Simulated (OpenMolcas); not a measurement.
**quartet AlO, step by step**

We compute the energy (UHF/STO-3G), then a single-point energy (CASSCF(3,3)/STO-3G), then the energy (CASPT2(3,3)/STO-3G), then a single-point energy (SC-NEVPT2(3,3)/STO-3G), then a single-point energy (MRCI(3,3)/STO-3G) of quartet AlO. 

The results are computed with OpenMolcas 26.06.

2 further runs of the same task are left out: 1 that didn't finish, 1 set aside as unsound or not needed.

### 1 Starting point

AlO: 2 atoms, total charge 0, spin state quartet. As SMILES of the parent species, `[O]=[Al]`. The coordinates come from a PBE0-D4/def2-TZVP relaxation. That shape belongs to the parent species and isn't relaxed for this state.

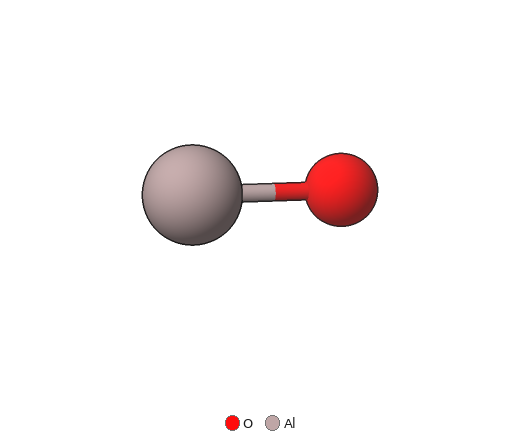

Viewed from a chosen angle; oxygen red, aluminium light grey.

### 2 A single-point energy at UHF/STO-3G (run 1)

The input, step1.inp:

```
&GATEWAY
 BASLIB
 $CurrDir
 COORD
 2
 angstrom
 O        0.000000       0.000000      -0.024920
 Al       0.000000       0.000000       1.594970
 BASIS
 STO-3G
 GROUP
 NoSym

&SEWARD

&SCF
 UHF
 SPIN
 4
 SCRAMBLE
 0.25
 PRORBITALS
 1 1
```

The basis set STO-3G is read from a file made from the Basis Set Exchange's data (not shown).

Started as:

```sh
$ export MOLCAS_MEM=1860
$ pymolcas step1.inp > step1.log
```

Standard output (excerpt; [...] marks lines left out):

```text
--- Start Module: gateway ---
[...]
--- Stop Module: gateway /rc=_RC_ALL_IS_WELL_ ---
--- Start Module: seward ---
[...]
      Basis functions           14
--- Stop Module: seward /rc=_RC_ALL_IS_WELL_ ---
--- Start Module: scf ---
[...]
       Convergence after  30 Iterations
[...]
::    Total SCF energy                               -312.6559149095
[...]
      Total spin, S                                     1.5014682391
[...]
      Total electronic charge=   21.000000
      Total            charge=   -0.000000
[...]
      Dipole Moment (debye):
      Origin of the operator (angstrom)=    0.0000    0.0000    0.9921
                   X= -1.3378E-06               Y=  5.9824E-07               Z=  2.5136E+00           Total=  2.5136E+00
      Quadrupole Moment (debye*angstrom):
[...]
--- Stop Module: scf /rc=_RC_ALL_IS_WELL_ ---
[...]
```

It took 2.1 s on 1 thread of Arm Neoverse V1, shared host; peak memory 0.37 GiB.

### 3 The energy at CASSCF(3,3)/STO-3G (run 2)

The input, step2.input:

```
* AlO CASSCF

&gateway
 baslib=$CurrDir
 coord
 2
 angstrom
 O        0.000000       0.000000      -0.024920
 Al       0.000000       0.000000       1.594970
 basis=STO-3G
 group=NoSym

&seward

&rasscf
 fileorb=$CurrDir/step1.UnaOrb
 spin=4
 nactel=3 0 0
 inactive=9
 ras2=3
 orblisting=Nothing
```

The basis set STO-3G is read from a file made from the Basis Set Exchange's data (not shown).

Started as:

```sh
$ export MOLCAS_MEM=1860
$ pymolcas step2.input > step2.log
```

Standard output (excerpt; [...] marks lines left out):

```text
--- Start Module: gateway ---
[...]
--- Stop Module: gateway /rc=_RC_ALL_IS_WELL_ ---
--- Start Module: seward ---
[...]
      Basis functions           14
--- Stop Module: seward /rc=_RC_ALL_IS_WELL_ ---
--- Start Module: rasscf ---
[...]
      Number of active orbitals                  3
[...]
      Spin quantum number                      1.5
[...]
      Active orbitals                            3
[...]
      Number of CSFs                             1
[...]
      Number of root(s) required                 1
[...]
      Convergence after 10 iterations
[...]
      printout of CI-coefficients larger than  0.05 for root  1
      energy=    -312.654130
      conf/sym  111     Coeff  Weight
             1  uuu   1.00000 1.00000
      Natural orbitals and occupation numbers for root  1
      sym 1:   1.000000   1.000000   1.000000
      ************************************************************************************************************************
      *                                                    Final results                                                     *
[...]
::    RASSCF root number  1 Total energy:   -312.65413030
[...]
      Total electronic charge=   21.000000
      Total            charge=   -0.000000
[...]
      Dipole Moment (debye):
      Origin of the operator (angstrom)=    0.0000    0.0000    0.9921
                   X=  9.3360E-06               Y= -2.7432E-06               Z=  2.5672E+00           Total=  2.5672E+00
      Quadrupole Moment (debye*angstrom):
[...]
--- Stop Module: rasscf /rc=_RC_ALL_IS_WELL_ ---
[...]
```

Run time: 1.8 s. Hardware: 1 thread of Arm Neoverse V1, shared host; peak memory 0.37 GiB.

### 4 The energy at CASPT2(3,3)/STO-3G (run 3)

The input, step3.inp:

```
>>> EXPORT MOLCAS_PRINT=2
&GATEWAY
BASLIB
$CurrDir
COORD
2
angstrom
O        0.000000       0.000000      -0.024920
Al       0.000000       0.000000       1.594970
BASIS
STO-3G
GROUP
NoSym
&SEWARD
&RASSCF
FILEORB
$CurrDir/step2.RasOrb
SPIN
4
NACTEL
3 0 0
INACTIVE
9
RAS2
3
ORBLISTING
Nothing
&CASPT2
IMAGINARY
0.1
FROZEN
6
```

The basis set STO-3G is read from a file made from the Basis Set Exchange's data (not shown).

Started as:

```sh
$ export MOLCAS_MEM=1860
$ pymolcas step3.inp > step3.log
```

Standard output (excerpt; [...] marks lines left out):

```text
--- Start Module: gateway ---
[...]
--- Stop Module: gateway /rc=_RC_ALL_IS_WELL_ ---
[...]
      Basis functions           14
[...]
--- Start Module: rasscf ---
[...]
      Number of active orbitals                  3
[...]
      Spin quantum number                      1.5
[...]
      Active orbitals                            3
[...]
      Number of CSFs                             1
[...]
      Number of root(s) required                 1
[...]
      Convergence after  4 iterations
[...]
      printout of CI-coefficients larger than  0.05 for root  1
      energy=    -312.654130
      conf/sym  111     Coeff  Weight
             1  uuu   1.00000 1.00000
      Natural orbitals and occupation numbers for root  1
      sym 1:   1.000000   1.000000   1.000000
      ************************************************************************************************************************
      *                                                    Final results                                                     *
[...]
::    RASSCF root number  1 Total energy:   -312.65413030
[...]
      Total electronic charge=   21.000000
      Total            charge=   -0.000000
[...]
      Dipole Moment (debye):
      Origin of the operator (angstrom)=    0.0000    0.0000    0.9921
                   X=  5.4693E-06               Y= -1.2754E-06               Z=  2.5672E+00           Total=  2.5672E+00
      Quadrupole Moment (debye*angstrom):
[...]
--- Stop Module: rasscf /rc=_RC_ALL_IS_WELL_ ---
--- Start Module: caspt2 ---
[...]
 ###    WARNING: User changed nr of frozen orbitals.                         ###
 ###############################################################################
[...]
      E2 (Variational):          -0.0232953814
      Total energy:            -312.6774256833
[...]
      Reference weight:           0.98663
[...]
::    CASPT2 Root  1     Total energy:   -312.67742568
[...]
--- Stop Module: caspt2 /rc=_RC_ALL_IS_WELL_ ---
[...]
```

It took 1.7 s on 1 thread of Arm Neoverse V1, shared host; peak memory 0.37 GiB.

(Continued in part 2 of 2.)
